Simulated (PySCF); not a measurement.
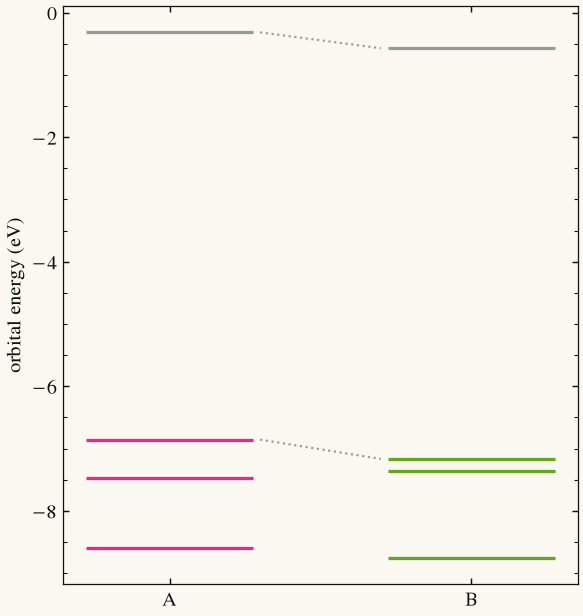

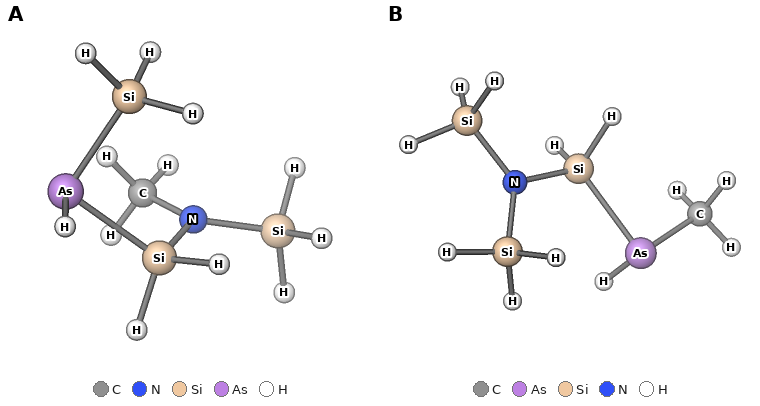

Related molecules: A is CH₁₂AsNSi₃, SMILES CN([SiH3])[SiH2][AsH][SiH3]; B is CH₁₂AsNSi₃, SMILES C[AsH][SiH2]N([SiH3])[SiH3]. Frontier orbital energies, PBE0/def2-SVPD, PySCF 2.14.0, at a GFN2-xTB geometry (no frequency check); drawn are at most three filled levels and, in grey, the LUMO with any level within 0.03 eV of it; dotted lines join the HOMOs and the LUMOs.

What does the change do to the frontier levels?

From A to B the HOMO falls by 0.31 eV and the LUMO falls by 0.25 eV, so the separation goes from 6.54 to 6.59 eV.

Caveats, for all or some of the runs: one conformer of a flexible molecule; the tight-binding geometry is rougher than a DFT one and adds to the error.

Time and hardware: of two timed runs behind this (TDDFT PBE0/def2-SVPD; inputs of 18 atoms), the shorter needed 84 s of wall time and the longer 1.8 min, on one thread of Intel Xeon at 2.7 GHz. The hosts were shared, so the times are rough.
